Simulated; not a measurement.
## Molecular dynamics of C₂H₇NSSi (part 1 of 4)

The run: molecular dynamics of C₂H₇NSSi. Method and program: RKS PBE0/def2-SVP.

It belongs to a series of runs on one base structure; here: dynamics from the highest image of the converged band. Figures and captions count atoms from 1; the log counts them from 0 in places.

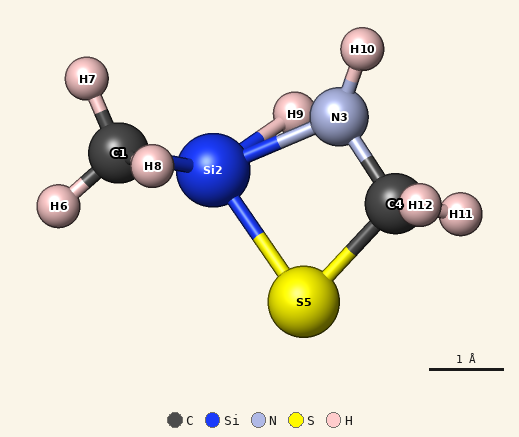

Figure 1. The input geometry (ball-and-stick view, seen at a tilt; atoms are numbered from 1 in the order of the input).

Input:
```yaml
crystal:
  periodic: [false, false, false]
  atoms:
    - { symbol: C, position_ang: [-1.844181, 0.099189, 0.989182] }
    - { symbol: Si, position_ang: [-0.050582, 0.674802, 0.854151] }
    - { symbol: "N", position_ang: [1.097748, -0.586128, 0.001442] }
    - { symbol: C, position_ang: [1.266988, -0.011676, -1.313731] }
    - { symbol: S, position_ang: [0.298406, 1.558865, -1.147178] }
    - { symbol: H, position_ang: [-2.49975, 0.971393, 1.14788] }
    - { symbol: H, position_ang: [-1.977808, -0.580907, 1.845322] }
    - { symbol: H, position_ang: [-2.153194, -0.402754, 0.058415] }
    - { symbol: H, position_ang: [1.467523, 0.222919, 1.115228] }
    - { symbol: H, position_ang: [1.305801, -1.568314, 0.16731] }
    - { symbol: H, position_ang: [2.31806, 0.211321, -1.566126] }
    - { symbol: H, position_ang: [0.847789, -0.643811, -2.117995] }
basis:
  gaussian: { orbitals: def2-SVP }
hamiltonian:
  xc: pbe0
md:
  timestep: 0.5
  n_steps: 138
  ensemble: nve
  temperature: 300.0
  initial_velocities: maxwell_boltzmann
  seed: 10678
```

Launched with:
```bash
dft run input.yaml --threads 2 --pin off --max-ram 3072MiB --backend cpu --events-out ev --progress --plain --runs-dir out
```

Output:
```
Engine: dft, aarch64-unknown-linux-gnu
Functional definition: PBE0
  parameter a = 0.25
  parameter kappa = 0.804
  parameter beta = 0.06672455060314922
  exchange = (1 - a)*pbe_x(kappa = kappa, mu = beta*pi^2/3) + a*exact_x
  correlation = pbe_c(beta = beta)
1221 factors; integrals over basis functions are off by at most 3.6e-4 eV
mean field evaluation 1: about -22361.3927 eV, gradient 5.8e1 eV
mean field evaluation 2: about -22349.9027 eV, gradient 8.8e1 eV
mean field evaluation 4: about -22369.1123 eV, gradient 4.7e0 eV
mean field evaluation 8: about -22369.1897 eV, gradient 6.7e-2 eV
mean field evaluation 16: about -22369.1897 eV, gradient 5.2e-5 eV
mean field -22369.18968042 eV, -822.0525583740 hartree, gradient 5.2e-5 eV, S^2 0.000000; 0 other end points of the search recorded, 0 dependent functions left out
the calculation of the forces begins
reference -22369.18970757 eV, -822.0525593718 hartree; 28, 28 occupied and 85, 85 virtual orbitals, 1221 factors
md step     0: t =     0.00 fs  T =   300.0 K  F+E_penalty+E_count = -22369.18968042 eV  E_kin = 0.387780 eV  conserved = -22368.80190042 eV  (27 SCF iters)
these checks for a lower state are left out or cut short: starts, cluster_reference, orbital_swaps, neighbouring_geometries, increment
1221 factors; integrals over basis functions are off by at most 3.5e-4 eV
mean field -22369.18173740 eV, -822.0522664734 hartree, gradient 7.4e-5 eV, S^2 0.000000; 0 other end points of the search recorded, 0 dependent functions left out
the calculation of the forces begins
reference -22369.18176454 eV, -822.0522674708 hartree; 28, 28 occupied and 85, 85 virtual orbitals, 1221 factors
md step     1: t =     0.50 fs  T =   294.0 K  F+E_penalty+E_count = -22369.18173740 eV  E_kin = 0.380010 eV  conserved = -22368.80172695 eV  (28 SCF iters)
[... from here on the SCF iterations and repeated set-up lines of each step are left out, up to the last step ...]
md step     2: t =     1.00 fs  T =   277.6 K  F+E_penalty+E_count = -22369.16023571 eV  E_kin = 0.358862 eV  conserved = -22368.80137388 eV  (27 SCF iters)
md step     3: t =     1.50 fs  T =   255.0 K  F+E_penalty+E_count = -22369.13058321 eV  E_kin = 0.329621 eV  conserved = -22368.80096226 eV  (28 SCF iters)
md step     4: t =     2.00 fs  T =   231.0 K  F+E_penalty+E_count = -22369.09921463 eV  E_kin = 0.298617 eV  conserved = -22368.80059799 eV  (28 SCF iters)
md step     5: t =     2.50 fs  T =   210.1 K  F+E_penalty+E_count = -22369.07189658 eV  E_kin = 0.271541 eV  conserved = -22368.80035508 eV  (28 SCF iters)
md step     6: t =     3.00 fs  T =   195.1 K  F+E_penalty+E_count = -22369.05251182 eV  E_kin = 0.252240 eV  conserved = -22368.80027192 eV  (25 SCF iters)
md step     7: t =     3.50 fs  T =   187.3 K  F+E_penalty+E_count = -22369.04241854 eV  E_kin = 0.242067 eV  conserved = -22368.80035185 eV  (25 SCF iters)
md step     8: t =     4.00 fs  T =   185.5 K  F+E_penalty+E_count = -22369.04037659 eV  E_kin = 0.239807 eV  conserved = -22368.80056966 eV  (25 SCF iters)
md step     9: t =     4.50 fs  T =   187.3 K  F+E_penalty+E_count = -22369.04295587 eV  E_kin = 0.242078 eV  conserved = -22368.80087797 eV  (28 SCF iters)
md step    10: t =     5.00 fs  T =   188.9 K  F+E_penalty+E_count = -22369.04533124 eV  E_kin = 0.244123 eV  conserved = -22368.80120819 eV  (28 SCF iters)
md step    11: t =     5.50 fs  T =   186.4 K  F+E_penalty+E_count = -22369.04242579 eV  E_kin = 0.240957 eV  conserved = -22368.80146908 eV  (28 SCF iters)
md step    12: t =     6.00 fs  T =   177.0 K  F+E_penalty+E_count = -22369.03039114 eV  E_kin = 0.228838 eV  conserved = -22368.80155335 eV  (28 SCF iters)
md step    13: t =     6.50 fs  T =   160.1 K  F+E_penalty+E_count = -22369.00826426 eV  E_kin = 0.206891 eV  conserved = -22368.80137341 eV  (28 SCF iters)
md step    14: t =     7.00 fs  T =   137.9 K  F+E_penalty+E_count = -22368.97921723 eV  E_kin = 0.178287 eV  conserved = -22368.80092980 eV  (28 SCF iters)
md step    15: t =     7.50 fs  T =   116.1 K  F+E_penalty+E_count = -22368.95038410 eV  E_kin = 0.150012 eV  conserved = -22368.80037160 eV  (25 SCF iters)
md step    16: t =     8.00 fs  T =   101.0 K  F+E_penalty+E_count = -22368.93046408 eV  E_kin = 0.130498 eV  conserved = -22368.79996587 eV  (25 SCF iters)
md step    17: t =     8.50 fs  T =    97.3 K  F+E_penalty+E_count = -22368.92567350 eV  E_kin = 0.125732 eV  conserved = -22368.79994123 eV  (25 SCF iters)
md step    18: t =     9.00 fs  T =   105.3 K  F+E_penalty+E_count = -22368.93636478 eV  E_kin = 0.136050 eV  conserved = -22368.80031507 eV  (25 SCF iters)
md step    19: t =     9.50 fs  T =   120.6 K  F+E_penalty+E_count = -22368.95676945 eV  E_kin = 0.155891 eV  conserved = -22368.80087802 eV  (25 SCF iters)
md step    20: t =    10.00 fs  T =   136.7 K  F+E_penalty+E_count = -22368.97809241 eV  E_kin = 0.176740 eV  conserved = -22368.80135219 eV  (29 SCF iters)
md step    21: t =    10.50 fs  T =   147.9 K  F+E_penalty+E_count = -22368.99270345 eV  E_kin = 0.191139 eV  conserved = -22368.80156452 eV  (29 SCF iters)
md step    22: t =    11.00 fs  T =   151.2 K  F+E_penalty+E_count = -22368.99688300 eV  E_kin = 0.195384 eV  conserved = -22368.80149933 eV  (28 SCF iters)
md step    23: t =    11.50 fs  T =   147.0 K  F+E_penalty+E_count = -22368.99123517 eV  E_kin = 0.189991 eV  conserved = -22368.80124415 eV  (28 SCF iters)
md step    24: t =    12.00 fs  T =   138.1 K  F+E_penalty+E_count = -22368.97946408 eV  E_kin = 0.178551 eV  conserved = -22368.80091306 eV  (29 SCF iters)
md step    25: t =    12.50 fs  T =   128.4 K  F+E_penalty+E_count = -22368.96663100 eV  E_kin = 0.166029 eV  conserved = -22368.80060181 eV  (25 SCF iters)
md step    26: t =    13.00 fs  T =   121.6 K  F+E_penalty+E_count = -22368.95761381 eV  E_kin = 0.157237 eV  conserved = -22368.80037648 eV  (25 SCF iters)
md step    27: t =    13.50 fs  T =   120.5 K  F+E_penalty+E_count = -22368.95600614 eV  E_kin = 0.155731 eV  conserved = -22368.80027537 eV  (25 SCF iters)
md step    28: t =    14.00 fs  T =   126.2 K  F+E_penalty+E_count = -22368.96345966 eV  E_kin = 0.163147 eV  conserved = -22368.80031237 eV  (25 SCF iters)
md step    29: t =    14.50 fs  T =   138.5 K  F+E_penalty+E_count = -22368.97944004 eV  E_kin = 0.178963 eV  conserved = -22368.80047709 eV  (25 SCF iters)
md step    30: t =    15.00 fs  T =   155.2 K  F+E_penalty+E_count = -22369.00139754 eV  E_kin = 0.200664 eV  conserved = -22368.80073385 eV  (28 SCF iters)
md step    31: t =    15.50 fs  T =   173.6 K  F+E_penalty+E_count = -22369.02536106 eV  E_kin = 0.224340 eV  conserved = -22368.80102099 eV  (28 SCF iters)
md step    32: t =    16.00 fs  T =   190.1 K  F+E_penalty+E_count = -22369.04695296 eV  E_kin = 0.245701 eV  conserved = -22368.80125237 eV  (28 SCF iters)
md step    33: t =    16.50 fs  T =   202.3 K  F+E_penalty+E_count = -22369.06277788 eV  E_kin = 0.261452 eV  conserved = -22368.80132596 eV  (28 SCF iters)
md step    34: t =    17.00 fs  T =   209.5 K  F+E_penalty+E_count = -22369.07199670 eV  E_kin = 0.270840 eV  conserved = -22368.80115663 eV  (28 SCF iters)
md step    35: t =    17.50 fs  T =   214.2 K  F+E_penalty+E_count = -22369.07756469 eV  E_kin = 0.276832 eV  conserved = -22368.80073253 eV  (28 SCF iters)
md step    36: t =    18.00 fs  T =   221.3 K  F+E_penalty+E_count = -22369.08627819 eV  E_kin = 0.286109 eV  conserved = -22368.80016921 eV  (28 SCF iters)
md step    37: t =    18.50 fs  T =   237.7 K  F+E_penalty+E_count = -22369.10690847 eV  E_kin = 0.307214 eV  conserved = -22368.79969463 eV  (28 SCF iters)
md step    38: t =    19.00 fs  T =   268.6 K  F+E_penalty+E_count = -22369.14676855 eV  E_kin = 0.347245 eV  conserved = -22368.79952322 eV  (28 SCF iters)
md step    39: t =    19.50 fs  T =   316.3 K  F+E_penalty+E_count = -22369.20856976 eV  E_kin = 0.408866 eV  conserved = -22368.79970372 eV  (27 SCF iters)
md step    40: t =    20.00 fs  T =   378.8 K  F+E_penalty+E_count = -22369.28975007 eV  E_kin = 0.489669 eV  conserved = -22368.80008095 eV  (28 SCF iters)
md step    41: t =    20.50 fs  T =   452.1 K  F+E_penalty+E_count = -22369.38478130 eV  E_kin = 0.584362 eV  conserved = -22368.80041923 eV  (27 SCF iters)
md step    42: t =    21.00 fs  T =   532.4 K  F+E_penalty+E_count = -22369.48870558 eV  E_kin = 0.688144 eV  conserved = -22368.80056171 eV  (30 SCF iters)
md step    43: t =    21.50 fs  T =   618.2 K  F+E_penalty+E_count = -22369.59957811 eV  E_kin = 0.799080 eV  conserved = -22368.80049788 eV  (31 SCF iters)
md step    44: t =    22.00 fs  T =   710.5 K  F+E_penalty+E_count = -22369.71876584 eV  E_kin = 0.918442 eV  conserved = -22368.80032344 eV  (30 SCF iters)
md step    45: t =    22.50 fs  T =   811.9 K  F+E_penalty+E_count = -22369.84959641 eV  E_kin = 1.049427 eV  conserved = -22368.80016898 eV  (31 SCF iters)
md step    46: t =    23.00 fs  T =   924.7 K  F+E_penalty+E_count = -22369.99542188 eV  E_kin = 1.195279 eV  conserved = -22368.80014278 eV  (30 SCF iters)
md step    47: t =    23.50 fs  T =  1050.3 K  F+E_penalty+E_count = -22370.15792190 eV  E_kin = 1.357606 eV  conserved = -22368.80031579 eV  (30 SCF iters)
md step    48: t =    24.00 fs  T =  1187.7 K  F+E_penalty+E_count = -22370.33596695 eV  E_kin = 1.535254 eV  conserved = -22368.80071301 eV  (30 SCF iters)
md step    49: t =    24.50 fs  T =  1333.6 K  F+E_penalty+E_count = -22370.52513504 eV  E_kin = 1.723815 eV  conserved = -22368.80131976 eV  (30 SCF iters)
md step    50: t =    25.00 fs  T =  1482.1 K  F+E_penalty+E_count = -22370.71784690 eV  E_kin = 1.915764 eV  conserved = -22368.80208271 eV  (27 SCF iters)
md step    51: t =    25.50 fs  T =  1625.5 K  F+E_penalty+E_count = -22370.90409418 eV  E_kin = 2.101182 eV  conserved = -22368.80291186 eV  (27 SCF iters)
md step    52: t =    26.00 fs  T =  1755.4 K  F+E_penalty+E_count = -22371.07268890 eV  E_kin = 2.268985 eV  conserved = -22368.80370354 eV  (27 SCF iters)
md step    53: t =    26.50 fs  T =  1863.3 K  F+E_penalty+E_count = -22371.21280256 eV  E_kin = 2.408454 eV  conserved = -22368.80434822 eV  (27 SCF iters)
md step    54: t =    27.00 fs  T =  1942.5 K  F+E_penalty+E_count = -22371.31561082 eV  E_kin = 2.510863 eV  conserved = -22368.80474791 eV  (27 SCF iters)
md step    55: t =    27.50 fs  T =  1989.0 K  F+E_penalty+E_count = -22371.37583135 eV  E_kin = 2.571008 eV  conserved = -22368.80482354 eV  (27 SCF iters)
md step    56: t =    28.00 fs  T =  2002.5 K  F+E_penalty+E_count = -22371.39295258 eV  E_kin = 2.588411 eV  conserved = -22368.80454129 eV  (27 SCF iters)
md step    57: t =    28.50 fs  T =  1986.5 K  F+E_penalty+E_count = -22371.37173534 eV  E_kin = 2.567784 eV  conserved = -22368.80395137 eV  (26 SCF iters)
md step    58: t =    29.00 fs  T =  1948.2 K  F+E_penalty+E_count = -22371.32140394 eV  E_kin = 2.518191 eV  conserved = -22368.80321257 eV  (27 SCF iters)
md step    59: t =    29.50 fs  T =  1895.9 K  F+E_penalty+E_count = -22371.25322419 eV  E_kin = 2.450672 eV  conserved = -22368.80255202 eV  (27 SCF iters)
md step    60: t =    30.00 fs  T =  1837.4 K  F+E_penalty+E_count = -22371.17711857 eV  E_kin = 2.374966 eV  conserved = -22368.80215307 eV  (27 SCF iters)
md step    61: t =    30.50 fs  T =  1777.0 K  F+E_penalty+E_count = -22371.09896238 eV  E_kin = 2.296914 eV  conserved = -22368.80204820 eV  (27 SCF iters)
md step    62: t =    31.00 fs  T =  1715.9 K  F+E_penalty+E_count = -22371.02009390 eV  E_kin = 2.217979 eV  conserved = -22368.80211501 eV  (30 SCF iters)
md step    63: t =    31.50 fs  T =  1653.2 K  F+E_penalty+E_count = -22370.93911045 eV  E_kin = 2.136929 eV  conserved = -22368.80218163 eV  (30 SCF iters)
md step    64: t =    32.00 fs  T =  1587.8 K  F+E_penalty+E_count = -22370.85447537 eV  E_kin = 2.052339 eV  conserved = -22368.80213640 eV  (28 SCF iters)
md step    65: t =    32.50 fs  T =  1519.7 K  F+E_penalty+E_count = -22370.76629005 eV  E_kin = 1.964323 eV  conserved = -22368.80196670 eV  (30 SCF iters)
md step    66: t =    33.00 fs  T =  1450.5 K  F+E_penalty+E_count = -22370.67661593 eV  E_kin = 1.874894 eV  conserved = -22368.80172185 eV  (30 SCF iters)
md step    67: t =    33.50 fs  T =  1382.8 K  F+E_penalty+E_count = -22370.58881606 eV  E_kin = 1.787355 eV  conserved = -22368.80146057 eV  (30 SCF iters)
md step    68: t =    34.00 fs  T =  1319.4 K  F+E_penalty+E_count = -22370.50667525 eV  E_kin = 1.705453 eV  conserved = -22368.80122242 eV  (31 SCF iters)
md step    69: t =    34.50 fs  T =  1263.1 K  F+E_penalty+E_count = -22370.43374173 eV  E_kin = 1.632711 eV  conserved = -22368.80103049 eV  (31 SCF iters)
md step    70: t =    35.00 fs  T =  1216.2 K  F+E_penalty+E_count = -22370.37290674 eV  E_kin = 1.572004 eV  conserved = -22368.80090269 eV  (31 SCF iters)
md step    71: t =    35.50 fs  T =  1180.0 K  F+E_penalty+E_count = -22370.32608228 eV  E_kin = 1.525226 eV  conserved = -22368.80085592 eV  (31 SCF iters)
md step    72: t =    36.00 fs  T =  1155.1 K  F+E_penalty+E_count = -22370.29392446 eV  E_kin = 1.493025 eV  conserved = -22368.80089935 eV  (29 SCF iters)
md step    73: t =    36.50 fs  T =  1140.9 K  F+E_penalty+E_count = -22370.27569093 eV  E_kin = 1.474664 eV  conserved = -22368.80102683 eV  (30 SCF iters)
md step    74: t =    37.00 fs  T =  1135.8 K  F+E_penalty+E_count = -22370.26934774 eV  E_kin = 1.468135 eV  conserved = -22368.80121266 eV  (30 SCF iters)
md step    75: t =    37.50 fs  T =  1137.7 K  F+E_penalty+E_count = -22370.27197103 eV  E_kin = 1.470553 eV  conserved = -22368.80141764 eV  (31 SCF iters)
md step    76: t =    38.00 fs  T =  1144.0 K  F+E_penalty+E_count = -22370.28036239 eV  E_kin = 1.478763 eV  conserved = -22368.80159901 eV  (31 SCF iters)
md step    77: t =    38.50 fs  T =  1152.7 K  F+E_penalty+E_count = -22370.29172102 eV  E_kin = 1.489998 eV  conserved = -22368.80172270 eV  (31 SCF iters)
md step    78: t =    39.00 fs  T =  1162.3 K  F+E_penalty+E_count = -22370.30416439 eV  E_kin = 1.502383 eV  conserved = -22368.80178166 eV  (31 SCF iters)
md step    79: t =    39.50 fs  T =  1172.1 K  F+E_penalty+E_count = -22370.31682012 eV  E_kin = 1.515004 eV  conserved = -22368.80181624 eV  (31 SCF iters)
md step    80: t =    40.00 fs  T =  1181.6 K  F+E_penalty+E_count = -22370.32922356 eV  E_kin = 1.527309 eV  conserved = -22368.80191471 eV  (31 SCF iters)
md step    81: t =    40.50 fs  T =  1189.7 K  F+E_penalty+E_count = -22370.34004468 eV  E_kin = 1.537870 eV  conserved = -22368.80217457 eV  (31 SCF iters)
md step    82: t =    41.00 fs  T =  1193.8 K  F+E_penalty+E_count = -22370.34571475 eV  E_kin = 1.543078 eV  conserved = -22368.80263700 eV  (31 SCF iters)
md step    83: t =    41.50 fs  T =  1188.8 K  F+E_penalty+E_count = -22370.33992699 eV  E_kin = 1.536700 eV  conserved = -22368.80322689 eV  (29 SCF iters)
md step    84: t =    42.00 fs  T =  1169.1 K  F+E_penalty+E_count = -22370.31485831 eV  E_kin = 1.511118 eV  conserved = -22368.80374004 eV  (31 SCF iters)
md step    85: t =    42.50 fs  T =  1129.8 K  F+E_penalty+E_count = -22370.26424117 eV  E_kin = 1.460346 eV  conserved = -22368.80389501 eV  (31 SCF iters)
md step    86: t =    43.00 fs  T =  1070.7 K  F+E_penalty+E_count = -22370.18746814 eV  E_kin = 1.384023 eV  conserved = -22368.80344534 eV  (31 SCF iters)
md step    87: t =    43.50 fs  T =   998.6 K  F+E_penalty+E_count = -22370.09307588 eV  E_kin = 1.290757 eV  conserved = -22368.80231862 eV  (30 SCF iters)
md step    88: t =    44.00 fs  T =   927.3 K  F+E_penalty+E_count = -22369.99945053 eV  E_kin = 1.198682 eV  conserved = -22368.80076828 eV  (31 SCF iters)
md step    89: t =    44.50 fs  T =   875.3 K  F+E_penalty+E_count = -22369.93074313 eV  E_kin = 1.131361 eV  conserved = -22368.79938253 eV  (31 SCF iters)
md step    90: t =    45.00 fs  T =   858.2 K  F+E_penalty+E_count = -22369.90810882 eV  E_kin = 1.109287 eV  conserved = -22368.79882144 eV  (31 SCF iters)
md step    91: t =    45.50 fs  T =   882.5 K  F+E_penalty+E_count = -22369.94015652 eV  E_kin = 1.140766 eV  conserved = -22368.79939014 eV  (31 SCF iters)
md step    92: t =    46.00 fs  T =   942.1 K  F+E_penalty+E_count = -22370.01860370 eV  E_kin = 1.217795 eV  conserved = -22368.80080827 eV  (31 SCF iters)
md step    93: t =    46.50 fs  T =  1021.1 K  F+E_penalty+E_count = -22370.12223775 eV  E_kin = 1.319811 eV  conserved = -22368.80242653 eV  (31 SCF iters)
```

The PBE0/def2-SVP dynamics run behind this (12 atoms in its input) needed 6 min on 2 threads of Arm Neoverse V2, with a peak memory of 0.26 GiB. The host was shared with other jobs. The program was a development build.
